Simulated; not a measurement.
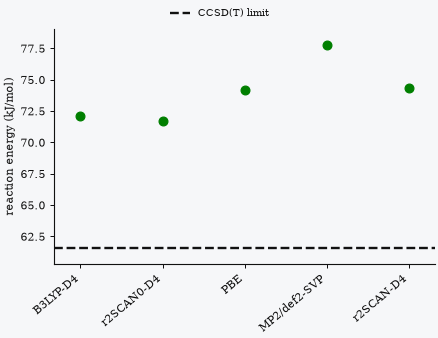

Electronic reaction energy of CH₅BFN (CB(N)F) + BNH₄ (BN) → CH₈B₂N₂ (BNB(C)N) + HF (F) (SMILES in brackets) at several levels (functionals in def2-TZVPP unless a basis is named), isolated molecules at PBE0-D4 triple-zeta geometries, minima by their frequencies, no zero-point or thermal terms. The line is frozen-core CCSD(T) at the basis limit (MP2 extrapolated from triple and quadruple zeta, plus CCSD(T) less MP2 in a smaller set). No dispersion term is added to PBE. The distance of MP2/def2-SVP to the limit includes basis error. The limit lies 4.2 kJ/mol from CCSD(T)/def2-TZVPP, so the line itself is uncertain by a part of that.

Question: What do zero-point energy and temperature add?

Answer: Zero-point change −4.6 kJ/mol; at 298.15 K and 1 bar the CCSD(T) limit plus thermal terms gives an enthalpy of reaction of 59.3 and a free energy of 64.7 kJ/mol (harmonic PBE0-D4 modes, ideal gas).

Question: Give the values.

Answer:
```csv
level,kJ/mol,less CCSD(T) limit
B3LYP-D4,72.1,10.5
r2SCAN0-D4,71.7,10.1
PBE,74.2,12.6
MP2/def2-SVP,77.8,16.2
r2SCAN-D4,74.4,12.8
CCSD(T) limit,61.6,0.0
```

Note: one conformer of each flexible molecule.
